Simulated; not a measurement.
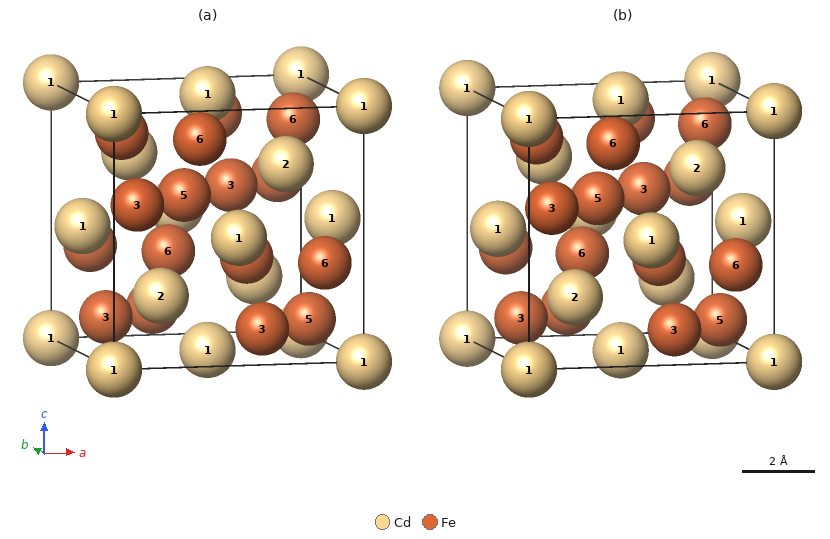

The structure of solid CdFe$_{2}$ (built on the cubic Laves (C15)_227 type) (coarse preliminary run) before (left) and after (right) a relaxation, at one scale.

A spheres-only model of the conventional cell (4 times the calculation's cell), seen slightly off an axis. Lengths and directions refer to the drawn axes.

Case: cubic Laves (C15) type (Fd-3m, No. 227).

Computed with DFT PBE, scalar-relativistic, plane waves, PAW.

Input file:
```yaml
crystal:
  lattice:
    - [0.0, 3.5837767021, 3.5837767021]
    - [3.5837767021, 0.0, 3.5837767021]
    - [3.5837767021, 3.5837767021, 0.0]
  atoms:
    - { symbol: Cd, position: [0.0, 0.0, 0.0] }
    - { symbol: Cd, position: [0.25, 0.25, 0.25] }
    - { symbol: Fe, position: [0.625, 0.625, 0.625], spin: 2.66 }
    - { symbol: Fe, position: [0.125, 0.625, 0.625], spin: 2.66 }
    - { symbol: Fe, position: [0.625, 0.625, 0.125], spin: 2.66 }
    - { symbol: Fe, position: [0.625, 0.125, 0.625], spin: 2.66 }
basis:
  ecutwfc: 420
kpoints:
  mp_grid: { grid: [4, 4, 4] }
hamiltonian:
  xc: pbe
scf:
  occupations: { method: gaussian, width: 0.1 }
  lower_state_search: "off"
output:
  forces: true
  stress: true
  eigenvalues: true
  populations: true
magnetization:
  spin_polarized: true
relax:
  adjacent_minimum: "off"
  f_tol: 0.04
  max_steps: 70
  cell: { stress_tol: 0.4 }
```

Run as
```bash
dft run input.yaml --threads 1 --pin off --max-ram 2560MiB --backend cpu --events-out ev --progress --plain --runs-dir out
```

Q: What changed between the two?

A: The energy falls by 20.1 meV per atom in 1 accepted move (2 points after the start). All forces vanish by symmetry, so only the cell relaxes. The pressure goes from −6.42 to −0.31 GPa. At 1 point the geometry stayed and the basis and grid were re-selected for the new cell (energy shift of 0.4 meV per atom at most each time). No atom moves by more than 0.005 Å relative to the cell. The volume changes by −5.7 %, with a = b = c 7.168 → 7.029 Å (−1.9 %). Some distances before and after: Cd1–Cd2 3.104 → 3.044 Å, Cd1–Fe3 2.972 → 2.914 Å, Fe3–Fe4 2.534 → 2.485 Å. The space group stays Fd-3m (No. 227). Cost: 27 s on 1 thread of Arm Neoverse V2, with other jobs on the host, peak memory 0.43 GiB.
